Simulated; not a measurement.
Redistribution: CH2BrF + C4H10O → CH3FO + C4H9Br

Species: CH2BrF (bromofluoromethane) `FCBr`, singlet; C4H10O (1-butanol) `CCCCO`, singlet; CH3FO `OCF`, singlet; C4H9Br (1-bromobutane) `CCCCBr`, singlet. The partners trade Br for OH; both sit on C, so the bond types are kept.

Shapes, held fixed at every level: PBE0-D4/def2-TZVP. Flexible molecules stand in one conformer, not always the lowest. Programs: an electronic-structure code. The zero-point and thermal change to 298 K, harmonic and unscaled (PBE0-D4/def2-TZVP), is +1.2 kJ/mol.

| level | kind | ΔH(298 K) (kJ/mol) | less CCSD(T)/def2-TZVPP |
| --- | --- | --- | --- |
| HF/def2-TZVPP | Hartree–Fock | -46.4 | +1.1 |
| r2SCAN-D4/def2-TZVPP | meta-GGA | -44.1 | +3.4 |
| BHLYP-D4/def2-TZVPP | global hybrid | -47.2 | +0.3 |
| PBE0-D4/def2-TZVPP | global hybrid | -45.1 | +2.4 |
| B2PLYP/def2-TZVPP | double hybrid | -44.7 | +2.8 |
| MP2/def2-TZVPP | perturbation theory | -51.2 | -3.7 |
| CCSD(T)/def2-TZVPP | coupled cluster or CI | -47.5 | 0.0 |

The highest level, CCSD(T)/def2-TZVPP, gives ΔH(298 K) = -47.5 kJ/mol; the levels span -51.2 to -44.1. The column of differences is taken from that level and isn't an error. No measured value is set beside it here. Relativity is left out for Br. Outer-core shells of Br are correlated, in sets that cover them unevenly.

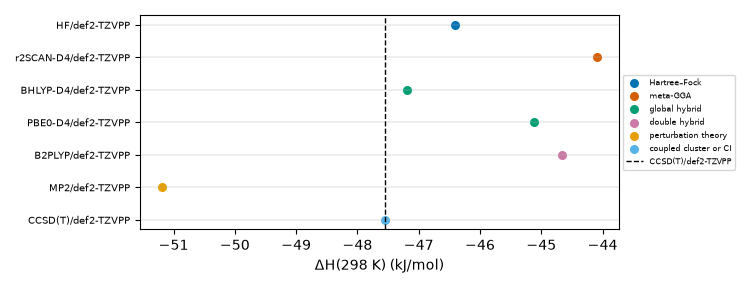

The values of the table, level by level.

Cost: 24 timed runs behind this (inputs of 5 to 15 atoms) took 0.85 s to 16 min of wall time each (median 4.7 s), on 2 to 4 threads of AMD EPYC 7R13 or Arm Neoverse V1 (where recorded), plus one NVIDIA H100 GPU for 6 of the runs. Some hosts and some GPUs were shared with other jobs. The program was a development build.
